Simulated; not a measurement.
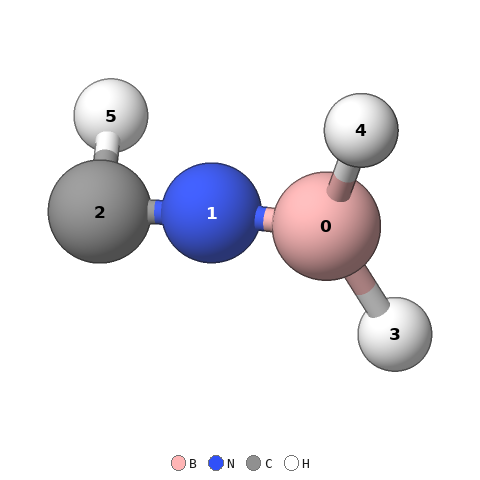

The picture shows the input geometry. Atoms are numbered from 0, in the order of the input.

Input file:

```yaml
crystal:
  periodic: [false, false, false]
  atoms:
    - {symbol: B, position_ang: [-0.514539, 0.156954, -0.428846]}
    - {symbol: N, position_ang: [0.312001, -0.069555, 0.011639]}
    - {symbol: C, position_ang: [1.144944, -0.282425, 0.308851]}
    - {symbol: H, position_ang: [-1.127094, -0.843791, -0.743367]}
    - {symbol: H, position_ang: [-0.644471, 1.361783, -0.514783]}
    - {symbol: H, position_ang: [0.829159, -0.322967, 1.366505]}
basis:
  gaussian: {orbitals: def2-SVPD}
total_charge: -1
hamiltonian: {xc: pbe, dispersion: d4}
relax: {f_tol: 0.03, max_steps: 250}
```

It was started with:

```sh
dft run in.yaml --threads 2 --pin off --events-out ev --progress --plain --max-ram 4352MiB
```

Result (its end):

```
mean field -3244.77805270 eV, -119.2433940473 hartree, gradient 2.4e-5 eV, S^2 0.000000; 1 other end points of the search recorded, 0 dependent functions left out
the calculation of the forces begins
reference -3244.77809333 eV, -119.2433955405 hartree; 11, 11 occupied and 73, 73 virtual orbitals, 695 factors
Total energy: -3244.86781385 eV, -119.2466927085 hartree
Atom 0 at    -0.743297     0.225870    -0.611599 Å, force     0.004936    -0.002998     0.002377 eV/Å
Atom 1 at     0.390955    -0.094441     0.086077 Å, force    -0.004187    -0.001115     0.016385 eV/Å
Atom 2 at     1.494329    -0.392144     0.633203 Å, force     0.010355    -0.002980    -0.016700 eV/Å
Atom 3 at    -1.481002    -0.662129    -1.042736 Å, force     0.000333    -0.002745    -0.002054 eV/Å
Atom 4 at    -1.027951     1.404774    -0.829214 Å, force    -0.001196     0.006000    -0.001268 eV/Å
Atom 5 at     1.366966    -0.481931     1.764269 Å, force    -0.010242     0.003838     0.001260 eV/Å
Dipole moment:    -0.129237     0.002971     0.243391 e Å
```

The run behind this (6 atoms in its input) took 10 s on 2 threads of Arm Neoverse V2. The host was shared, so the time is rough. The program was a development build.
